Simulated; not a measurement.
**C4H6S (2,5-dihydrothiophene) at wB97M-V/6-31G(d) (spherical functions)**

Aim: the electronic atomisation energy of C4H6S (2,5-dihydrothiophene) at wB97M-V/6-31G* (spherical functions), from 4 runs. 

Program for the calculation: unnamed code.

59 further runs of the same task are left out: 59 set aside as unsound or not needed. Runs told in other sessions of the task aren't counted.

## (1) The structure to begin with

C4H6S: 11 atoms, total charge 0, spin state singlet. SMILES: `C1=CCSC1`. The coordinates come from a PBE0-D4/def2-TZVP relaxation. This is one conformer, not always the lowest.

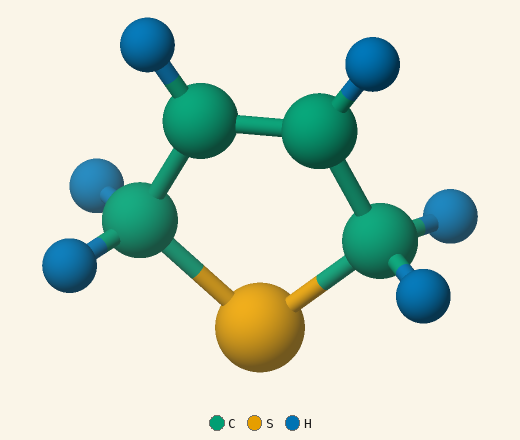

Viewed from a chosen angle; carbon teal, sulfur amber, hydrogen blue.

## (2) The energy at wB97M-V/6-31G(d) (spherical functions)

File job.yaml:

```yaml
crystal:
  periodic: [false, false, false]
  atoms:
    - {symbol: C, position_ang: [0.296770, 1.008890, -0.199060]}
    - {symbol: C, position_ang: [0.410020, 0.329960, 0.931960]}
    - {symbol: C, position_ang: [-0.090630, -1.075180, 0.931040]}
    - {symbol: S, position_ang: [-0.722310, -1.370020, -0.750060]}
    - {symbol: C, position_ang: [-0.319610, 0.297940, -1.356520]}
    - {symbol: H, position_ang: [0.627710, 2.036170, -0.309910]}
    - {symbol: H, position_ang: [0.842390, 0.748930, 1.834540]}
    - {symbol: H, position_ang: [0.705260, -1.789120, 1.163490]}
    - {symbol: H, position_ang: [-0.890310, -1.220880, 1.663500]}
    - {symbol: H, position_ang: [0.368070, 0.232880, -2.205080]}
    - {symbol: H, position_ang: [-1.227380, 0.800440, -1.703890]}
basis:
  gaussian:
    orbitals: 6-31G_st_-spherical.json
hamiltonian:
  xc: {name: wB97M-V}
accuracy: high
output: {orbitals: {seedname: orbitals}}
```

The basis set 6-31G* is read from a file made from the Basis Set Exchange's data (not shown).

The run is started by

```
$ dft run job.yaml --threads 1 --pin off --max-ram 3480MiB --events-out events.jsonl --progress --plain --runs-dir runs
```

What it wrote:

```text
Warning: RAYON_NUM_THREADS=1 ignored (pool sized by the plan → 1); use --threads N
Functional definition: wB97M-V
  name "wB97M-V"
  parameter omega = 0.3/bohr
  parameter cx = 0.15
  parameter cx01 = 1.007
  parameter cx10 = 0.259
  parameter css00 = 0.443
  parameter css04 = -1.437
  parameter css10 = -4.535
  parameter css20 = -3.390
  parameter css43 = 4.278
  parameter cos00 = 1.000
  parameter cos10 = 1.358
  parameter cos20 = 2.924
  parameter cos21 = -8.812
  parameter cos60 = -1.390
  parameter cos61 = 9.142
  parameter b = 6.0
  parameter c = 0.01
  gx(w, u) = 1 - cx + cx01*u + cx10*w
  gss(w, u) = css00 + css04*u^4 + css10*w + css20*w^2 + css43*w^4*u^3
  gos(w, u) = cos00 + cos10*w + (cos20 + cos21*u)*w^2 + (cos60 + cos61*u)*w^6
  exchange = spin_sum(e_x_unif_sr(omega)*gx(b97_w, b97_u_x)) + cx*exact_x_sr(omega) + exact_x_lr(omega)
  correlation = spin_sum(e_c_pw_mod_same_spin*gss(b97_w, b97_u_same))
      + integral(e_c_pw_mod_opposite_spin*gos(b97_w_opposite, b97_u_opposite)) + vv10(b, c)
2142 factors; integrals over basis functions are off by at most 3.7e-9 eV
357 factors; integrals over basis functions are off by at most 2.3e-9 eV
mean field evaluation 1: about -15075.3818 eV, gradient 2.6e1 eV
mean field evaluation 2: about -15076.5009 eV, gradient 1.7e1 eV
mean field evaluation 4: about -15077.2027 eV, gradient 5.9e-1 eV
mean field evaluation 8: about -15077.3879 eV, gradient 6.7e-2 eV
mean field evaluation 16: about -15077.3880 eV, gradient 1.6e-5 eV
mean field -15077.38795251 eV, -554.0837874342 hartree, gradient 5.3e-8 eV, S^2 0.000000; 0 other end points of the search recorded, 0 dependent functions left out
reference -15077.38795596 eV, -554.0837875607 hartree; 23, 23 occupied and 63, 63 virtual orbitals, 2142 factors
Total energy: -15077.38795596 eV, -554.0837875607 hartree
```

Wall time 81 s (1 thread of Arm Neoverse V2, shared host); peak memory 0.61 GiB.

## (3) The C atom at the same level

File molecule.yaml:

```yaml
crystal:
  periodic: [false, false, false]
  atoms:
    - symbol: C
      position_ang: [0.000000, 0.000000, 0.000000]
basis:
  gaussian: {orbitals: 6-31G_st_-spherical.json}
total_charge: 0
magnetization: {spin_polarized: true, initial_magnetization: 2}
hamiltonian: {xc: {name: wB97M-V}}
accuracy: high
```

The basis set 6-31G* is read from a file made from the Basis Set Exchange's data (not shown).

Run the same way, it converges to -37.83053 Eh (log not shown).

## (4) The H atom at the same level

File job.yaml:

```yaml
basis:
  gaussian:
    orbitals: "6-31G*"
crystal:
  periodic: [false, false, false]
  atoms:
    - {symbol: H, position_ang: [0.000000, 0.000000, 0.000000]}
total_charge: 0
magnetization:
  spin_polarized: true
  initial_magnetization: 1
hamiltonian:
  xc: {name: wB97M-V}
accuracy: high
```

The run is started by

```
$ dft run job.yaml --threads 1 --pin off --max-ram 3480MiB --events-out events.jsonl --progress --plain --runs-dir runs
```

What it wrote, cut to the lines that bear on the results:

```text
Warning: RAYON_NUM_THREADS=1 ignored (pool sized by the plan → 1); use --threads N
[... 2 set-up lines as earlier in the session ...]
[...]
  gx(w, u) = 1 - cx + cx01*u + cx10*w
  gss(w, u) = css00 + css04*u^4 + css10*w + css20*w^2 + css43*w^4*u^3
  gos(w, u) = cos00 + cos10*w + (cos20 + cos21*u)*w^2 + (cos60 + cos61*u)*w^6
[...]
      + integral(e_c_pw_mod_opposite_spin*gos(b97_w_opposite, b97_u_opposite)) + vv10(b, c)
3 factors; integrals over basis functions are off by at most 5.4e-10 eV
3 factors; integrals over basis functions are off by at most 5.2e-10 eV
[...]
mean field -13.36299245 eV, -0.4910809148 hartree, gradient 3.2e-8 eV, S^2 0.750000; 0 other end points of the search recorded, 0 dependent functions left out
reference -13.36299388 eV, -0.4910809675 hartree; 1, 0 occupied and 1, 2 virtual orbitals, 3 factors
Total energy: -13.36299388 eV, -0.4910809675 hartree
```

It took 0.46 s on 1 thread of Arm Neoverse V2, shared host; peak memory 0.1 GiB.

## (5) The S atom at the same level

File job.yaml:

```yaml
crystal:
  periodic: [false, false, false]
  atoms:
    - {symbol: S, position_ang: [0.000000, 0.000000, 0.000000]}
basis:
  gaussian:
    orbitals: 6-31G_st_-spherical.json
magnetization:
  spin_polarized: true
  initial_magnetization: 2
hamiltonian:
  xc: {name: wB97M-V}
accuracy: high
```

The basis set 6-31G* is read from a file made from the Basis Set Exchange's data (not shown).

Run the same way, it converges to -398.06278 Eh (log not shown).

## (6) Summary of results

At wB97M-V/6-31G* (spherical functions):

| quantity | value |
| --- | --- |
| molecule: total energy | -554.08379 Eh |
| molecule: HOMO energy | -8.24 eV |
| molecule: LUMO energy | 2.95 eV |
| molecule: HOMO–LUMO gap | 11.19 eV |
| C atom: total energy | -37.83053 Eh |
| C atom: ⟨S²⟩ | 2.001 |
| H atom: total energy | -0.49108 Eh |
| H atom: ⟨S²⟩ | 0.750 |
| S atom: total energy | -398.06278 Eh |
| S atom: ⟨S²⟩ | 2.002 |
| electronic atomisation energy | 47.685 eV |

**Reading.** Taking the molecule apart into free atoms costs 47.68 eV (4601 kJ/mol), before zero-point energy and without spin-orbit coupling.
